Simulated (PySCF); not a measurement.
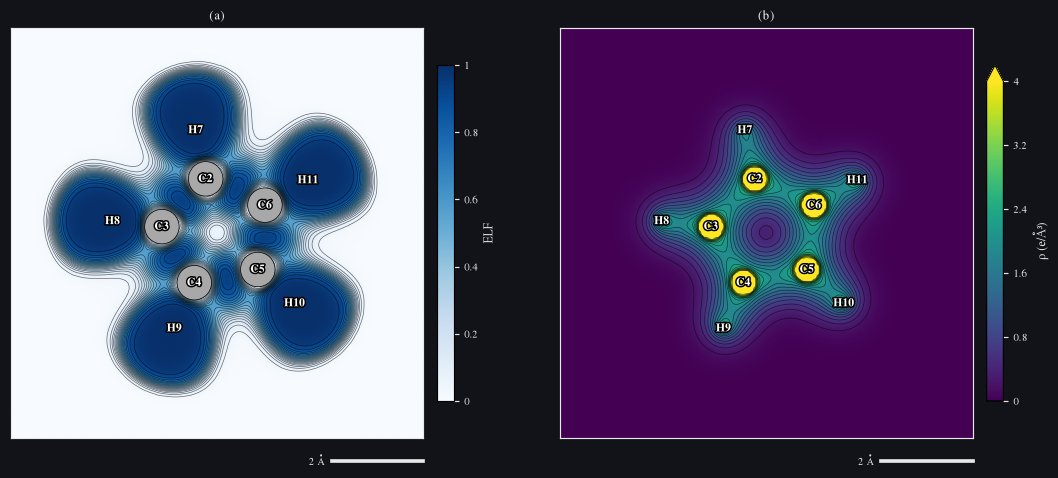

C₅H₈Ti (TiCpH3). (a) ELF; (b) total electron density on the plane of atoms C4, C5 and H10. Grey discs cover the atomic cores in the ELF map.

Geometry: PBE0-D3(BJ)/def2-SVP.

Theory: wB97X-D/def2-SVPD, SCF density, gas phase (PySCF).

Input file:

```
{"job": {"kind": "uv", "xc": "wB97X-D", "basis": "def2-SVPD", "ip": false, "nstates": 15}, "charge": 0, "multiplicity": 1}
Ti    -0.046399    -0.001205    -1.303781
C     -1.176803    -0.084479     0.724019
C     -0.431099     1.119247     0.709562
C      0.939444     0.770299     0.652368
C      1.038467    -0.642933     0.650286
C     -0.272125    -1.173985     0.700054
H     -2.263813    -0.162426     0.708733
H     -0.841265     2.126523     0.721560
H      1.777006     1.463268     0.581303
H      1.962601    -1.215083     0.587312
H     -0.542808    -2.227737     0.697487
H      1.561253    -0.035563    -1.871648
H     -0.843658     1.435000    -1.753741
H     -0.880231    -1.414725    -1.760304
```

Launched as:

```sh
OMP_NUM_THREADS=1 python probes_run.py task.json out
```

Interpret the plot.

Answer. The section cuts through C and H sites. C–C (1.41 Å): ρ is about 2 e/Å³ halfway; the ELF peaks at about 0.95 between the atoms: a covalent bond. C–H (1.09 Å): ρ at the midpoint is about 2 e/Å³; the ELF climbs to about 1 towards the hydrogen, as it does in any bond to H (a covalent bond by its length).

Run time: the TDDFT wB97X-D/def2-SVPD run behind this (14 atoms in its input) needed 97 s (wall time) on one thread of AMD EPYC, with a peak memory of 0.94 GiB. The host was shared, so the time is rough.
